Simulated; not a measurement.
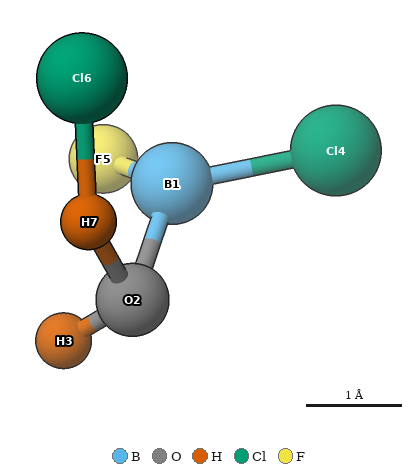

Fig. 1: The starting structure (ball-and-stick view, seen at a tilt; atoms are numbered from 1 in the order of the input). Bond lengths as drawn: B–Cl 1.76 Å, B–F 1.33 Å, B–O 1.48 Å, Cl–H 1.52 Å and H–O 0.97 to 1.26 Å.

Run report: BH$_{2}$Cl$_{2}$OF, molecular dynamics (part 1 of 3)

The run: molecular dynamics of BH$_{2}$Cl$_{2}$OF. Method and program: RKS PBE0-D4/def2-SVP.

It belongs to a series of runs on one base structure; here: dynamics from the highest image of the converged band. Figures and captions count atoms from 1; the log counts them from 0 in places.

**The input**
```yaml
crystal:
  periodic: [false, false, false]
  atoms:
    - { symbol: B, position_ang: [0.094902, 0.138672, 0.122676] }
    - { symbol: O, position_ang: [0.060262, -0.076239, 1.584439] }
    - { symbol: H, position_ang: [-0.834196, -0.330786, 1.858014] }
    - { symbol: Cl, position_ang: [1.56532, -0.380788, -0.695077] }
    - { symbol: F, position_ang: [-1.082457, -0.01557, -0.472977] }
    - { symbol: Cl, position_ang: [0.284597, 2.293811, 0.601921] }
    - { symbol: H, position_ang: [0.182169, 1.1781, 1.625505] }
basis:
  gaussian: { orbitals: def2-SVP }
hamiltonian:
  xc: pbe0
  dispersion: d4
md:
  timestep: 0.5
  n_steps: 200
  ensemble: nve
  temperature: 300.0
  initial_velocities: maxwell_boltzmann
  seed: 11823
```

Machine: 2 threads of Arm Neoverse V1, 24 GiB of memory available, shared host.

Launched with:
```bash
dft run input.yaml --threads 2 --pin off --max-ram 3072MiB --backend cpu --events-out ev --progress --plain --runs-dir out
```

**What the program printed**
```
Engine: dft, aarch64-unknown-linux-gnu
Functional definition: PBE0
  parameter a = 0.25
  parameter kappa = 0.804
  parameter beta = 0.06672455060314922
  exchange = (1 - a)*pbe_x(kappa = kappa, mu = beta*pi^2/3) + a*exact_x
  correlation = pbe_c(beta = beta)
903 factors; integrals over basis functions are off by at most 3.2e-4 eV
mean field evaluation 1: about -30492.8326 eV, gradient 4.2e1 eV
mean field evaluation 2: about -30490.1308 eV, gradient 5.9e1 eV
mean field evaluation 4: about -30495.7319 eV, gradient 1.4e0 eV
mean field evaluation 8: about -30495.7950 eV, gradient 7.0e-2 eV
mean field evaluation 16: about -30495.7950 eV, gradient 5.8e-6 eV
mean field -30495.79498776 eV, -1120.6997950078 hartree, gradient 5.8e-6 eV, S^2 0.000000; 0 other end points of the search recorded, 0 dependent functions left out
the calculation of the forces begins
reference -30495.79500753 eV, -1120.6997957345 hartree; 29, 29 occupied and 59, 59 virtual orbitals, 903 factors
md step     0: t =     0.00 fs  T =   300.0 K  F+E_penalty+E_count = -30495.93460836 eV  E_kin = 0.193890 eV  conserved = -30495.74071837 eV  (27 SCF iters)
these checks for a lower state are left out or cut short: starts, cluster_reference, orbital_swaps, neighbouring_geometries, increment
903 factors; integrals over basis functions are off by at most 3.1e-4 eV
mean field -30495.79349748 eV, -1120.6997402411 hartree, gradient 1.4e-5 eV, S^2 0.000000; 0 other end points of the search recorded, 0 dependent functions left out
the calculation of the forces begins
reference -30495.79351725 eV, -1120.6997409679 hartree; 29, 29 occupied and 59, 59 virtual orbitals, 903 factors
md step     1: t =     0.50 fs  T =   297.6 K  F+E_penalty+E_count = -30495.93305955 eV  E_kin = 0.192352 eV  conserved = -30495.74070732 eV  (32 SCF iters, 3 dispersion substeps)
[... from here on the SCF iterations and repeated set-up lines of each step are left out, up to the last step ...]
md step     2: t =     1.00 fs  T =   291.3 K  F+E_penalty+E_count = -30495.92895901 eV  E_kin = 0.188274 eV  conserved = -30495.74068456 eV  (32 SCF iters, 3 dispersion substeps)
md step     3: t =     1.50 fs  T =   281.6 K  F+E_penalty+E_count = -30495.92265194 eV  E_kin = 0.181996 eV  conserved = -30495.74065600 eV  (32 SCF iters, 3 dispersion substeps)
md step     4: t =     2.00 fs  T =   269.2 K  F+E_penalty+E_count = -30495.91457988 eV  E_kin = 0.173952 eV  conserved = -30495.74062752 eV  (32 SCF iters, 3 dispersion substeps)
md step     5: t =     2.50 fs  T =   254.7 K  F+E_penalty+E_count = -30495.90519191 eV  E_kin = 0.164590 eV  conserved = -30495.74060178 eV  (32 SCF iters, 3 dispersion substeps)
md step     6: t =     3.00 fs  T =   238.8 K  F+E_penalty+E_count = -30495.89489775 eV  E_kin = 0.154319 eV  conserved = -30495.74057838 eV  (25 SCF iters, 3 dispersion substeps)
md step     7: t =     3.50 fs  T =   222.1 K  F+E_penalty+E_count = -30495.88407433 eV  E_kin = 0.143520 eV  conserved = -30495.74055396 eV  (25 SCF iters, 3 dispersion substeps)
md step     8: t =     4.00 fs  T =   205.1 K  F+E_penalty+E_count = -30495.87311244 eV  E_kin = 0.132586 eV  conserved = -30495.74052609 eV  (25 SCF iters, 3 dispersion substeps)
md step     9: t =     4.50 fs  T =   188.7 K  F+E_penalty+E_count = -30495.86246023 eV  E_kin = 0.121966 eV  conserved = -30495.74049407 eV  (24 SCF iters, 3 dispersion substeps)
md step    10: t =     5.00 fs  T =   173.6 K  F+E_penalty+E_count = -30495.85263346 eV  E_kin = 0.112174 eV  conserved = -30495.74045958 eV  (25 SCF iters, 3 dispersion substeps)
md step    11: t =     5.50 fs  T =   160.5 K  F+E_penalty+E_count = -30495.84418044 eV  E_kin = 0.103753 eV  conserved = -30495.74042752 eV  (25 SCF iters, 3 dispersion substeps)
md step    12: t =     6.00 fs  T =   150.4 K  F+E_penalty+E_count = -30495.83761004 eV  E_kin = 0.097207 eV  conserved = -30495.74040304 eV  (25 SCF iters, 3 dispersion substeps)
md step    13: t =     6.50 fs  T =   143.8 K  F+E_penalty+E_count = -30495.83331445 eV  E_kin = 0.092925 eV  conserved = -30495.74038928 eV  (25 SCF iters, 3 dispersion substeps)
md step    14: t =     7.00 fs  T =   141.0 K  F+E_penalty+E_count = -30495.83151624 eV  E_kin = 0.091129 eV  conserved = -30495.74038738 eV  (25 SCF iters, 3 dispersion substeps)
md step    15: t =     7.50 fs  T =   142.1 K  F+E_penalty+E_count = -30495.83225430 eV  E_kin = 0.091859 eV  conserved = -30495.74039577 eV  (25 SCF iters, 3 dispersion substeps)
md step    16: t =     8.00 fs  T =   147.0 K  F+E_penalty+E_count = -30495.83541172 eV  E_kin = 0.095001 eV  conserved = -30495.74041110 eV  (32 SCF iters, 3 dispersion substeps)
md step    17: t =     8.50 fs  T =   155.3 K  F+E_penalty+E_count = -30495.84076883 eV  E_kin = 0.100338 eV  conserved = -30495.74043067 eV  (32 SCF iters, 3 dispersion substeps)
md step    18: t =     9.00 fs  T =   166.5 K  F+E_penalty+E_count = -30495.84805064 eV  E_kin = 0.107597 eV  conserved = -30495.74045409 eV  (32 SCF iters, 3 dispersion substeps)
md step    19: t =     9.50 fs  T =   180.2 K  F+E_penalty+E_count = -30495.85693881 eV  E_kin = 0.116455 eV  conserved = -30495.74048424 eV  (26 SCF iters, 3 dispersion substeps)
md step    20: t =    10.00 fs  T =   195.7 K  F+E_penalty+E_count = -30495.86703303 eV  E_kin = 0.126506 eV  conserved = -30495.74052710 eV  (31 SCF iters, 3 dispersion substeps)
md step    21: t =    10.50 fs  T =   212.3 K  F+E_penalty+E_count = -30495.87777190 eV  E_kin = 0.137184 eV  conserved = -30495.74058755 eV  (31 SCF iters, 3 dispersion substeps)
md step    22: t =    11.00 fs  T =   228.5 K  F+E_penalty+E_count = -30495.88836449 eV  E_kin = 0.147698 eV  conserved = -30495.74066619 eV  (32 SCF iters, 3 dispersion substeps)
md step    23: t =    11.50 fs  T =   243.0 K  F+E_penalty+E_count = -30495.89779600 eV  E_kin = 0.157042 eV  conserved = -30495.74075425 eV  (32 SCF iters, 3 dispersion substeps)
md step    24: t =    12.00 fs  T =   254.0 K  F+E_penalty+E_count = -30495.90497208 eV  E_kin = 0.164140 eV  conserved = -30495.74083190 eV  (32 SCF iters, 3 dispersion substeps)
md step    25: t =    12.50 fs  T =   260.2 K  F+E_penalty+E_count = -30495.90902229 eV  E_kin = 0.168152 eV  conserved = -30495.74087061 eV  (32 SCF iters, 3 dispersion substeps)
md step    26: t =    13.00 fs  T =   261.3 K  F+E_penalty+E_count = -30495.90971822 eV  E_kin = 0.168875 eV  conserved = -30495.74084283 eV  (32 SCF iters, 3 dispersion substeps)
md step    27: t =    13.50 fs  T =   258.6 K  F+E_penalty+E_count = -30495.90786952 eV  E_kin = 0.167136 eV  conserved = -30495.74073359 eV  (32 SCF iters, 3 dispersion substeps)
md step    28: t =    14.00 fs  T =   255.2 K  F+E_penalty+E_count = -30495.90549817 eV  E_kin = 0.164942 eV  conserved = -30495.74055631 eV  (32 SCF iters, 3 dispersion substeps)
md step    29: t =    14.50 fs  T =   255.6 K  F+E_penalty+E_count = -30495.90557310 eV  E_kin = 0.165211 eV  conserved = -30495.74036184 eV  (32 SCF iters, 3 dispersion substeps)
md step    30: t =    15.00 fs  T =   264.6 K  F+E_penalty+E_count = -30495.91121213 eV  E_kin = 0.170987 eV  conserved = -30495.74022522 eV  (31 SCF iters, 3 dispersion substeps)
md step    31: t =    15.50 fs  T =   285.2 K  F+E_penalty+E_count = -30495.92454914 eV  E_kin = 0.184337 eV  conserved = -30495.74021254 eV  (32 SCF iters, 3 dispersion substeps)
md step    32: t =    16.00 fs  T =   317.8 K  F+E_penalty+E_count = -30495.94575520 eV  E_kin = 0.205410 eV  conserved = -30495.74034504 eV  (31 SCF iters, 3 dispersion substeps)
md step    33: t =    16.50 fs  T =   359.2 K  F+E_penalty+E_count = -30495.97274867 eV  E_kin = 0.232166 eV  conserved = -30495.74058289 eV  (32 SCF iters, 3 dispersion substeps)
md step    34: t =    17.00 fs  T =   403.8 K  F+E_penalty+E_count = -30496.00181241 eV  E_kin = 0.260968 eV  conserved = -30495.74084468 eV  (32 SCF iters, 3 dispersion substeps)
md step    35: t =    17.50 fs  T =   445.3 K  F+E_penalty+E_count = -30496.02883216 eV  E_kin = 0.287785 eV  conserved = -30495.74104739 eV  (32 SCF iters, 3 dispersion substeps)
md step    36: t =    18.00 fs  T =   478.8 K  F+E_penalty+E_count = -30496.05056923 eV  E_kin = 0.309429 eV  conserved = -30495.74114037 eV  (26 SCF iters, 3 dispersion substeps)
md step    37: t =    18.50 fs  T =   501.9 K  F+E_penalty+E_count = -30496.06546231 eV  E_kin = 0.324347 eV  conserved = -30495.74111574 eV  (32 SCF iters, 3 dispersion substeps)
md step    38: t =    19.00 fs  T =   514.9 K  F+E_penalty+E_count = -30496.07378573 eV  E_kin = 0.332788 eV  conserved = -30495.74099801 eV  (32 SCF iters, 3 dispersion substeps)
md step    39: t =    19.50 fs  T =   520.6 K  F+E_penalty+E_count = -30496.07730071 eV  E_kin = 0.336475 eV  conserved = -30495.74082605 eV  (32 SCF iters, 3 dispersion substeps)
md step    40: t =    20.00 fs  T =   523.0 K  F+E_penalty+E_count = -30496.07866656 eV  E_kin = 0.338029 eV  conserved = -30495.74063797 eV  (32 SCF iters, 3 dispersion substeps)
md step    41: t =    20.50 fs  T =   526.7 K  F+E_penalty+E_count = -30496.08084336 eV  E_kin = 0.340379 eV  conserved = -30495.74046392 eV  (32 SCF iters, 3 dispersion substeps)
md step    42: t =    21.00 fs  T =   535.8 K  F+E_penalty+E_count = -30496.08660270 eV  E_kin = 0.346276 eV  conserved = -30495.74032652 eV  (31 SCF iters, 3 dispersion substeps)
md step    43: t =    21.50 fs  T =   553.8 K  F+E_penalty+E_count = -30496.09815267 eV  E_kin = 0.357908 eV  conserved = -30495.74024454 eV  (30 SCF iters, 3 dispersion substeps)
md step    44: t =    22.00 fs  T =   582.7 K  F+E_penalty+E_count = -30496.11682793 eV  E_kin = 0.376592 eV  conserved = -30495.74023624 eV  (30 SCF iters, 3 dispersion substeps)
md step    45: t =    22.50 fs  T =   622.7 K  F+E_penalty+E_count = -30496.14280110 eV  E_kin = 0.402482 eV  conserved = -30495.74031935 eV  (31 SCF iters, 3 dispersion substeps)
md step    46: t =    23.00 fs  T =   672.0 K  F+E_penalty+E_count = -30496.17482372 eV  E_kin = 0.434319 eV  conserved = -30495.74050470 eV  (30 SCF iters, 3 dispersion substeps)
md step    47: t =    23.50 fs  T =   726.1 K  F+E_penalty+E_count = -30496.21008620 eV  E_kin = 0.469299 eV  conserved = -30495.74078687 eV  (31 SCF iters, 3 dispersion substeps)
md step    48: t =    24.00 fs  T =   778.6 K  F+E_penalty+E_count = -30496.24435512 eV  E_kin = 0.503226 eV  conserved = -30495.74112954 eV  (30 SCF iters, 3 dispersion substeps)
md step    49: t =    24.50 fs  T =   821.8 K  F+E_penalty+E_count = -30496.27259381 eV  E_kin = 0.531140 eV  conserved = -30495.74145393 eV  (30 SCF iters, 3 dispersion substeps)
md step    50: t =    25.00 fs  T =   848.8 K  F+E_penalty+E_count = -30496.29021284 eV  E_kin = 0.548570 eV  conserved = -30495.74164318 eV  (30 SCF iters, 3 dispersion substeps)
md step    51: t =    25.50 fs  T =   856.1 K  F+E_penalty+E_count = -30496.29484568 eV  E_kin = 0.553267 eV  conserved = -30495.74157864 eV  (31 SCF iters, 3 dispersion substeps)
md step    52: t =    26.00 fs  T =   846.1 K  F+E_penalty+E_count = -30496.28806507 eV  E_kin = 0.546852 eV  conserved = -30495.74121277 eV  (30 SCF iters, 3 dispersion substeps)
md step    53: t =    26.50 fs  T =   828.2 K  F+E_penalty+E_count = -30496.27594386 eV  E_kin = 0.535297 eV  conserved = -30495.74064653 eV  (27 SCF iters, 3 dispersion substeps)
md step    54: t =    27.00 fs  T =   815.8 K  F+E_penalty+E_count = -30496.26738602 eV  E_kin = 0.527253 eV  conserved = -30495.74013255 eV  (30 SCF iters, 3 dispersion substeps)
md step    55: t =    27.50 fs  T =   820.6 K  F+E_penalty+E_count = -30496.27030349 eV  E_kin = 0.530359 eV  conserved = -30495.73994452 eV  (30 SCF iters, 3 dispersion substeps)
md step    56: t =    28.00 fs  T =   847.0 K  F+E_penalty+E_count = -30496.28758608 eV  E_kin = 0.547400 eV  conserved = -30495.74018657 eV  (31 SCF iters, 3 dispersion substeps)
md step    57: t =    28.50 fs  T =   889.5 K  F+E_penalty+E_count = -30496.31559374 eV  E_kin = 0.574880 eV  conserved = -30495.74071351 eV  (30 SCF iters, 3 dispersion substeps)
md step    58: t =    29.00 fs  T =   936.2 K  F+E_penalty+E_count = -30496.34628940 eV  E_kin = 0.605046 eV  conserved = -30495.74124386 eV  (30 SCF iters, 3 dispersion substeps)
md step    59: t =    29.50 fs  T =   974.6 K  F+E_penalty+E_count = -30496.37141971 eV  E_kin = 0.629871 eV  conserved = -30495.74154916 eV  (30 SCF iters, 3 dispersion substeps)
md step    60: t =    30.00 fs  T =   997.1 K  F+E_penalty+E_count = -30496.38601537 eV  E_kin = 0.644457 eV  conserved = -30495.74155805 eV  (30 SCF iters, 3 dispersion substeps)
md step    61: t =    30.50 fs  T =  1003.1 K  F+E_penalty+E_count = -30496.38962231 eV  E_kin = 0.648289 eV  conserved = -30495.74133364 eV  (30 SCF iters, 3 dispersion substeps)
md step    62: t =    31.00 fs  T =   997.2 K  F+E_penalty+E_count = -30496.38547393 eV  E_kin = 0.644478 eV  conserved = -30495.74099614 eV  (31 SCF iters, 3 dispersion substeps)
md step    63: t =    31.50 fs  T =   987.2 K  F+E_penalty+E_count = -30496.37870516 eV  E_kin = 0.638047 eV  conserved = -30495.74065779 eV  (31 SCF iters, 3 dispersion substeps)
md step    64: t =    32.00 fs  T =   981.3 K  F+E_penalty+E_count = -30496.37459290 eV  E_kin = 0.634197 eV  conserved = -30495.74039576 eV  (31 SCF iters, 3 dispersion substeps)
md step    65: t =    32.50 fs  T =   985.7 K  F+E_penalty+E_count = -30496.37729628 eV  E_kin = 0.637047 eV  conserved = -30495.74024932 eV  (31 SCF iters, 3 dispersion substeps)
md step    66: t =    33.00 fs  T =  1004.1 K  F+E_penalty+E_count = -30496.38916825 eV  E_kin = 0.648937 eV  conserved = -30495.74023097 eV  (32 SCF iters, 3 dispersion substeps)
md step    67: t =    33.50 fs  T =  1036.9 K  F+E_penalty+E_count = -30496.41050717 eV  E_kin = 0.670170 eV  conserved = -30495.74033672 eV  (32 SCF iters, 3 dispersion substeps)
md step    68: t =    34.00 fs  T =  1081.6 K  F+E_penalty+E_count = -30496.43959464 eV  E_kin = 0.699041 eV  conserved = -30495.74055344 eV  (32 SCF iters, 3 dispersion substeps)
md step    69: t =    34.50 fs  T =  1132.7 K  F+E_penalty+E_count = -30496.47291799 eV  E_kin = 0.732060 eV  conserved = -30495.74085843 eV  (32 SCF iters, 3 dispersion substeps)
md step    70: t =    35.00 fs  T =  1182.7 K  F+E_penalty+E_count = -30496.50557444 eV  E_kin = 0.764361 eV  conserved = -30495.74121366 eV  (32 SCF iters, 3 dispersion substeps)
md step    71: t =    35.50 fs  T =  1222.9 K  F+E_penalty+E_count = -30496.53194347 eV  E_kin = 0.790390 eV  conserved = -30495.74155347 eV  (27 SCF iters, 3 dispersion substeps)
md step    72: t =    36.00 fs  T =  1245.5 K  F+E_penalty+E_count = -30496.54677132 eV  E_kin = 0.804990 eV  conserved = -30495.74178181 eV  (31 SCF iters, 3 dispersion substeps)
md step    73: t =    36.50 fs  T =  1245.4 K  F+E_penalty+E_count = -30496.54669765 eV  E_kin = 0.804911 eV  conserved = -30495.74178681 eV  (31 SCF iters, 3 dispersion substeps)
md step    74: t =    37.00 fs  T =  1223.0 K  F+E_penalty+E_count = -30496.53193286 eV  E_kin = 0.790438 eV  conserved = -30495.74149442 eV  (32 SCF iters, 3 dispersion substeps)
md step    75: t =    37.50 fs  T =  1185.7 K  F+E_penalty+E_count = -30496.50726325 eV  E_kin = 0.766317 eV  conserved = -30495.74094589 eV  (32 SCF iters, 3 dispersion substeps)
md step    76: t =    38.00 fs  T =  1146.4 K  F+E_penalty+E_count = -30496.48127218 eV  E_kin = 0.740933 eV  conserved = -30495.74033950 eV  (31 SCF iters, 3 dispersion substeps)
md step    77: t =    38.50 fs  T =  1119.2 K  F+E_penalty+E_count = -30496.46326882 eV  E_kin = 0.723311 eV  conserved = -30495.73995819 eV  (31 SCF iters, 3 dispersion substeps)
md step    78: t =    39.00 fs  T =  1112.6 K  F+E_penalty+E_count = -30496.45906687 eV  E_kin = 0.719074 eV  conserved = -30495.73999245 eV  (32 SCF iters, 3 dispersion substeps)
md step    79: t =    39.50 fs  T =  1126.1 K  F+E_penalty+E_count = -30496.46818869 eV  E_kin = 0.727790 eV  conserved = -30495.74039873 eV  (32 SCF iters, 3 dispersion substeps)
md step    80: t =    40.00 fs  T =  1150.5 K  F+E_penalty+E_count = -30496.48449175 eV  E_kin = 0.743556 eV  conserved = -30495.74093565 eV  (32 SCF iters, 3 dispersion substeps)
md step    81: t =    40.50 fs  T =  1173.4 K  F+E_penalty+E_count = -30496.49971084 eV  E_kin = 0.758371 eV  conserved = -30495.74133949 eV  (32 SCF iters, 3 dispersion substeps)
md step    82: t =    41.00 fs  T =  1185.1 K  F+E_penalty+E_count = -30496.50742428 eV  E_kin = 0.765952 eV  conserved = -30495.74147266 eV  (31 SCF iters, 3 dispersion substeps)
md step    83: t =    41.50 fs  T =  1182.0 K  F+E_penalty+E_count = -30496.50525395 eV  E_kin = 0.763907 eV  conserved = -30495.74134653 eV  (31 SCF iters, 3 dispersion substeps)
md step    84: t =    42.00 fs  T =  1166.3 K  F+E_penalty+E_count = -30496.49484348 eV  E_kin = 0.753785 eV  conserved = -30495.74105848 eV  (31 SCF iters, 3 dispersion substeps)
md step    85: t =    42.50 fs  T =  1144.6 K  F+E_penalty+E_count = -30496.48046790 eV  E_kin = 0.739749 eV  conserved = -30495.74071929 eV  (32 SCF iters, 3 dispersion substeps)
md step    86: t =    43.00 fs  T =  1124.7 K  F+E_penalty+E_count = -30496.46733839 eV  E_kin = 0.726923 eV  conserved = -30495.74041516 eV  (32 SCF iters, 3 dispersion substeps)
md step    87: t =    43.50 fs  T =  1114.1 K  F+E_penalty+E_count = -30496.46022254 eV  E_kin = 0.720023 eV  conserved = -30495.74019946 eV  (32 SCF iters, 3 dispersion substeps)
```
